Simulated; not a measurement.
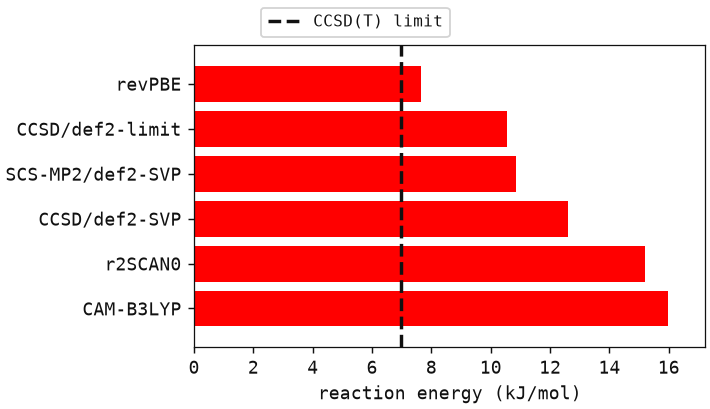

Electronic reaction energy of CH₃BClF (FCBCl) + GeH₄Se ([GeH3][SeH]) → BH₂SeCl (ClB[SeH]) + CH₅FGe (F[CH2][GeH3]) (SMILES in brackets) at several levels (functionals in def2-TZVPP unless a basis is named), isolated molecules at PBE0-D4 triple-zeta geometries, minima by their frequencies, no zero-point or thermal terms. The line is frozen-core CCSD(T) at the basis limit (MP2 extrapolated from triple and quadruple zeta, plus CCSD(T) less MP2 in a smaller set). The distance of SCS-MP2/def2-SVP and CCSD/def2-SVP to the limit includes basis error.

Which level comes closest to the line (CCSD(T) limit), and which misses most?

Closest revPBE (7.6 kJ/mol), against 7.0 kJ/mol; farthest CAM-B3LYP (16.0 kJ/mol).

Give the values.

| level | kJ/mol | less CCSD(T) limit |
| --- | --- | --- |
| revPBE | 7.6 | 0.7 |
| CCSD/def2-limit | 10.5 | 3.6 |
| SCS-MP2/def2-SVP | 10.9 | 3.9 |
| CCSD/def2-SVP | 12.6 | 5.7 |
| r2SCAN0 | 15.2 | 8.3 |
| CAM-B3LYP | 16.0 | 9.0 |
| CCSD(T) limit | 7.0 | 0.0 |

Caveats: no scalar relativity up to krypton; outer-core shells are correlated without core-valence functions, which makes the correlated values less sure; one conformer of each flexible molecule.
